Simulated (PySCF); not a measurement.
**Run report: C7H5N, excited-state calculation**

The run: excited-state calculation of C7H5N. Method and program: TDDFT PBE0/STO-3G, vertical, gas phase, core orbitals frozen in the response (PySCF 2.14.0).

Some settings of this run were made unusual or wrong on purpose. The geometry comes from this level: GFN2-xTB, altered.

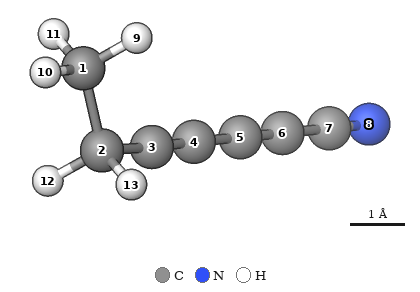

*The input geometry (ball-and-stick view, seen at a tilt; atoms are numbered from 1 in the order of the input).*

Bond lengths as drawn: C–C 1.33 to 1.68 Å, C–H 1.20 Å and C–N 1.27 Å.

### Input
```
{"job": {"kind": "uv", "xc": "PBE0", "basis": "STO-3G", "nstates": 12, "ntriplets": 2, "tda": false, "scf": {"max_cycle": 75}}, "charge": 0, "multiplicity": 1}
C     -2.796152    -0.432359     0.584625
C     -1.939747    -0.199229    -0.846595
C     -0.377148    -0.176428    -0.585066
C      0.928073    -0.163735    -0.321489
C      2.384775    -0.143785    -0.051759
C      3.701349    -0.125919     0.194634
C      5.164258    -0.106459     0.469426
N      6.409176    -0.090613     0.704460
H     -2.493873    -1.474345     1.089116
H     -3.970734    -0.440500     0.358797
H     -2.560919     0.446469     1.361733
H     -2.262927     0.844351    -1.353609
H     -2.190961    -1.084282    -1.623772
```

The first line tells a small driver script what to run in PySCF; the rest is the geometry in Å.

Machine: 1 CPU thread, shared host.

Command:
```bash
OMP_NUM_THREADS=1 python <driver script> task.json out
```

### Output
```
final grid: 116312 points
cycle   1  E = -319.7602157677  dE =  2.640e-01  |g| = 5.592e-01  |ddm| = 5.287e+00
cycle   2  E = -319.1647885892  dE =  5.954e-01  |g| = 1.439e+00  |ddm| = 2.176e+00
cycle   3  E = -319.8548720832  dE = -6.901e-01  |g| = 9.704e-02  |ddm| = 1.728e+00
cycle   4  E = -319.8550655308  dE = -1.934e-04  |g| = 9.609e-02  |ddm| = 1.750e-01
cycle   5  E = -319.8574778803  dE = -2.412e-03  |g| = 3.351e-02  |ddm| = 1.267e-01
cycle   6  E = -319.8578239209  dE = -3.460e-04  |g| = 3.381e-03  |ddm| = 4.112e-02
cycle   7  E = -319.8578263684  dE = -2.447e-06  |g| = 2.280e-03  |ddm| = 5.514e-03
cycle   8  E = -319.8578274209  dE = -1.052e-06  |g| = 1.016e-03  |ddm| = 3.029e-03
cycle   9  E = -319.8578277711  dE = -3.502e-07  |g| = 2.030e-04  |ddm| = 1.542e-03
cycle  10  E = -319.8578277884  dE = -1.734e-08  |g| = 4.313e-05  |ddm| = 2.986e-04
cycle  11  E = -319.8578277889  dE = -4.586e-10  |g| = 1.081e-05  |ddm| = 4.949e-05
converged SCF energy = -319.8578277889

Static polarisability (au): isotropic 68.848, principal 19.769 21.407 165.366

Singlet excitations
state   eV       nm        f      main configurations
  1   3.7888    327.2   0.00000   H-1->L 0.52, H->L+1 0.46
  2   4.1078    301.8   0.00011   H->L+1 0.53, H-1->L 0.46
  3   4.1082    301.8   0.00037   H->L 0.50, H-1->L+1 0.49
  4   5.7958    213.9   0.00000   H-3->L 0.43, H-2->L+1 0.40
  5   6.1920    200.2   0.00019   H-2->L+1 0.48, H-3->L 0.44
  6   6.1926    200.2   0.00244   H-2->L 0.47, H-3->L+1 0.44
  7   6.8181    181.8   1.16265   H-1->L+1 0.28, H->L 0.28, H-3->L+1 0.15
  8   7.0110    176.8   0.00000   H-6->L 0.42, H-5->L+1 0.40
  9   7.3668    168.3   0.00001   H-1->L+2 0.61, H->L+3 0.18, H-3->L 0.09
 10   7.4203    167.1   0.00525   H->L+2 0.29, H-1->L+3 0.26, H-6->L+1 0.19
 11   7.4247    167.0   0.00002   H->L+3 0.40, H-6->L 0.23, H-5->L+1 0.18
 12   7.5093    165.1   0.00922   H-5->L 0.29, H-6->L+1 0.27, H->L+2 0.21

Triplet excitations (Tamm-Dancoff, eV): 2.7019 3.1944
```

### What the run reported

```json
{"quantity": "outcome", "value": "converged"}
{"quantity": "total energy", "value": "−319.857828 hartree"}
{"quantity": "HOMO", "value": "−5.15 eV"}
{"quantity": "LUMO", "value": "0.52 eV"}
{"quantity": "dipole moment", "value": "5.48 D"}
{"quantity": "mean polarisability", "value": "68.85 a.u."}
{"quantity": "lowest singlet excitation", "value": "3.79 eV"}
{"quantity": "wall time", "value": "7.6 s"}
{"quantity": "peak memory", "value": "0.34 GiB"}
```

Some settings of this run were drawn to be unusual or wrong. It converged; results that depend on the unusual settings are not reference values.

Hardware: one thread of Arm Neoverse V2. The machine was shared with other jobs.
